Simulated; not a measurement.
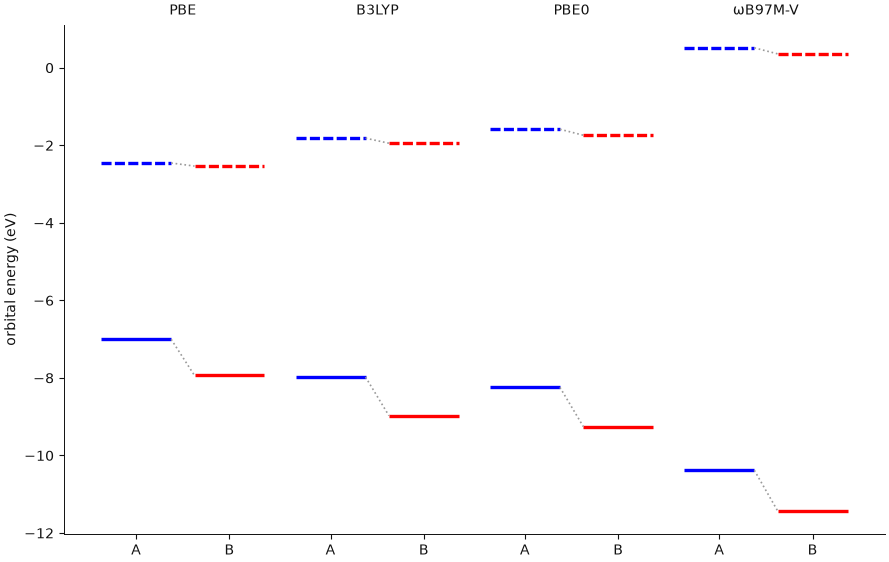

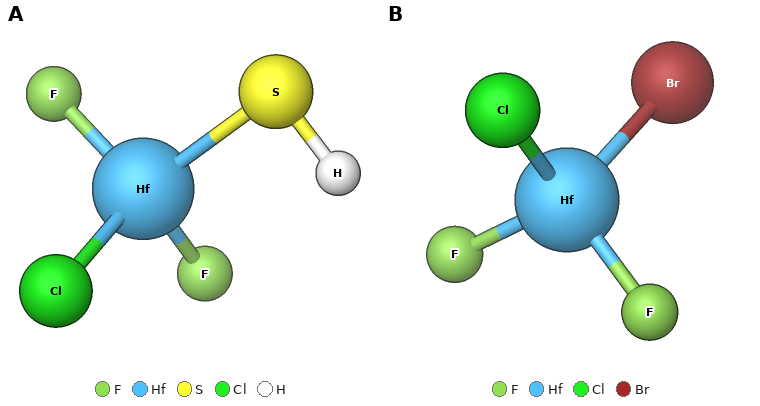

One change: A, HfHSClF₂ (SMILES [F][Hf]([F])([SH])[Cl]), becomes B, HfBrClF₂ (SMILES [F][Hf]([F])([Cl])[Br]). SH on Hf is replaced by Br. HOMO (solid) and LUMO (dashed) computed in def2-TZVPP at PBE0-D4/def2-TZVP geometries, both minima by their frequencies, gas phase. Empty levels above zero depend strongly on the basis.

### What does the change do to HOMO and LUMO?

PBE: the HOMO falls by 0.93 eV, the LUMO falls by 0.08 eV, and the separation goes from 4.55 to 5.40 eV. B3LYP: the HOMO falls by 0.99 eV, the LUMO falls by 0.13 eV, and the separation goes from 6.16 to 7.03 eV. PBE0: the HOMO falls by 1.01 eV, the LUMO falls by 0.15 eV, and the separation goes from 6.66 to 7.51 eV. ωB97M-V: the HOMO falls by 1.05 eV, the LUMO falls by 0.16 eV, and the separation goes from 10.90 to 11.79 eV.

### Do the functionals agree on the effect?

They agree on the direction for both levels; the HOMO shift lies between −1.05 and −0.93 eV and the LUMO shift between −0.16 and −0.08 eV, while the separations themselves differ by up to 6.4 eV between functionals.

Known limits of this run: core potentials past krypton; spin-orbit coupling is left out, and with Hf it can shift these values.
